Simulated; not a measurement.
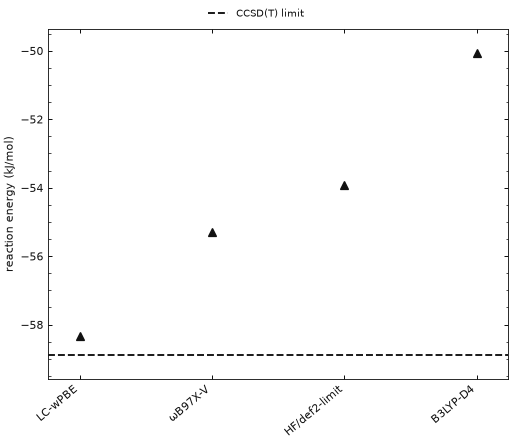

Electronic reaction energy of C₂H₁₀AlNSi ([CH3][AlH][NH]C[SiH3]) → C₂H₁₀AlNSi (C[SiH](N)[CH2][AlH2]) (SMILES in brackets) at several levels (functionals in def2-TZVPP unless a basis is named), isolated molecules at PBE0-D4 triple-zeta geometries, minima by their frequencies, no zero-point or thermal terms. The line is frozen-core CCSD(T) at the basis limit (MP2 extrapolated from triple and quadruple zeta, plus CCSD(T) less MP2 in a smaller set). No dispersion term is added to LC-wPBE. The limit lies 4.6 kJ/mol from CCSD(T)/def2-TZVPP, so the line itself is uncertain by a part of that.

> Which level comes closest to the line (CCSD(T) limit), and which misses most?

Closest LC-wPBE (−58.3 kJ/mol), against −58.9 kJ/mol; farthest B3LYP-D4 (−50.1 kJ/mol).

> What do zero-point energy and temperature add?

Zero-point change −1.3 kJ/mol; at 298.15 K and 1 bar the CCSD(T) limit plus thermal terms gives an enthalpy of reaction of −58.7 and a free energy of −61.1 kJ/mol (harmonic PBE0-D4 modes, ideal gas).

Note: one conformer of each flexible molecule.
